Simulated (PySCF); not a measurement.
Input file:

```
{"job": {"kind": "nmr", "xc": "PBE0", "basis": "pcSseg-1"}, "charge": 0, "multiplicity": 1}
O      3.942677    -0.257682    -0.393792
C      2.949496     0.052319     0.175206
F      3.047256     0.686530     1.392527
C      1.572321    -0.125226    -0.198002
C      0.439649     0.246869     0.488040
C     -0.754203    -0.090727    -0.175434
Si    -2.480696     0.292146     0.478683
C     -0.487197    -0.716313    -1.364087
S      1.178856    -0.907461    -1.696430
H      0.476999     0.744526     1.440693
H     -2.821595     1.664251     0.099894
H     -2.449241     0.149198     1.933467
H     -3.411073    -0.657919    -0.128967
H     -1.203928    -1.080986    -2.073963
```

Launched as:

```sh
OMP_NUM_THREADS=1 python probes_run.py task.json out
```

Geometry: GFN2-xTB.

These are results of PySCF 2.14.0, PBE0/pcSseg-1, SCF density, gas phase, non-relativistic, not measurements.

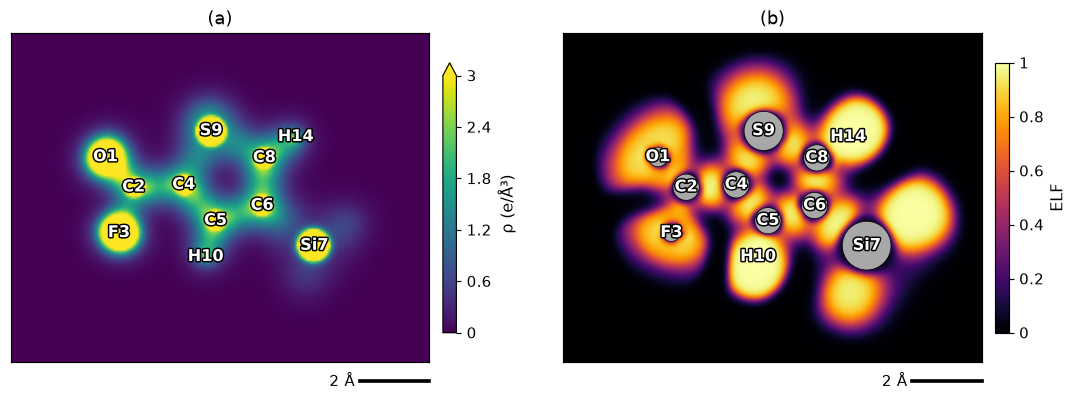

C$_{5}$H$_{5}$FOSSi (SMILES O=C(F)c1cc([SiH3])cs1). (a) electron density; (b) ELF on the plane of atoms O1, C2 and F3. Grey discs cover the atomic cores in the ELF map.

Q: Describe what can be read from this map.

A: The section cuts through O, C, F, Si, S and H sites. C–O (1.19 Å): the density is about 3.5 e/Å³ at the midpoint; the ELF peaks at about 0.85 between the atoms (a multiple bond). C–C (1.37 Å): ρ at the midpoint is about 2.1 e/Å³; the ELF peaks at about 0.95 between the atoms, as expected for a covalent bond. C–F (1.38 Å): ρ at the midpoint is about 2.1 e/Å³, with its minimum of 1.7 e/Å³ about 0.5 Å from C; the ELF peaks at about 0.80 between the atoms, as expected for a polar covalent bond. C–S (1.71 Å): ρ at the midpoint is about 1.5 e/Å³; the ELF peaks at about 0.90 between the atoms; localised, covalent bonding. C–Si (1.89 Å): ρ is about 0.92 e/Å³ halfway; the ELF peaks at about 0.95 between the atoms; localised, covalent bonding. The ELF also peaks beside F3, O1 and S9, away from the bonds: lone-pair regions.

Run time: the PBE0/pcSseg-1 NMR shielding run behind this (14 atoms in its input) took 32 s (wall time) on one thread of Intel Xeon 6975P-C, with a peak memory of 0.83 GiB. The host was shared with other jobs.
